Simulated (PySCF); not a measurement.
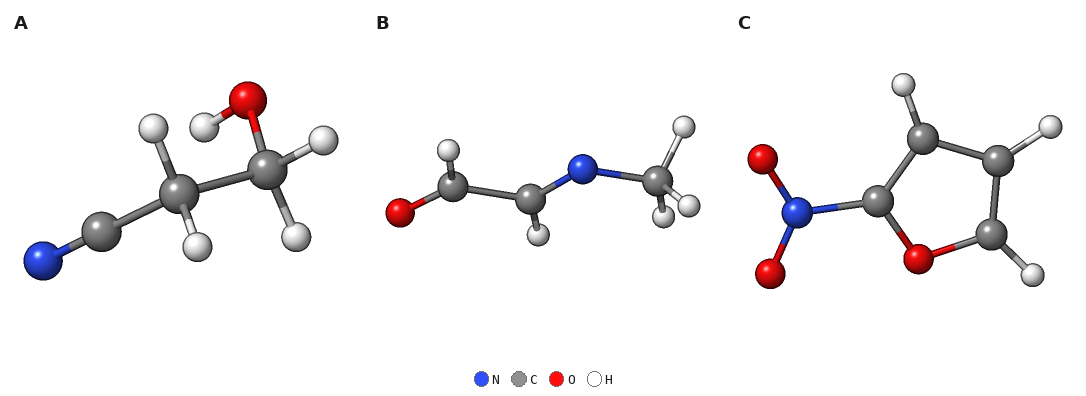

Figure made from data computed with PySCF.

Q: Match each picture to its SMILES.
(1) C/N=C/C=O
(2) O=[N+]([O-])c1ccco1
(3) N#CCCO

A: A is (3), B is (1), C is (2).

Time and hardware: 3 timed runs behind this (inputs of 10 to 11 atoms) took 18 to 66 s of wall time each, on one thread of Arm Neoverse V1 or Arm Neoverse V2. The hosts were shared, so the times are rough.
